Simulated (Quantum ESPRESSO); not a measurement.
# Band gap under strain: honeycomb BP monolayer

Runs of a honeycomb BP monolayer, by vdW-DF-cx in Quantum ESPRESSO; each point is a run of its own.

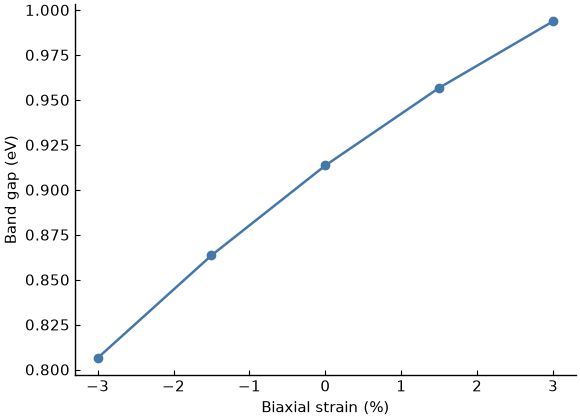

The gap is 0.91 eV in the starting cell, from which the strain counts, 0.81 eV at −3 % and 0.99 eV at +3 %. The gaps are taken between the mesh's k-points, so a finer mesh can make them a little smaller.

Values given without a source come from calculations.

Measured cost: 4 min on 2 MPI ranks of Arm Neoverse V1, shared host (Quantum ESPRESSO, whole script of 5 runs, vdW-DF-cx, BP, k-mesh 12×12×1, cutoff 40 Ry).

[This study's Quantum ESPRESSO runs used version 7.5.]
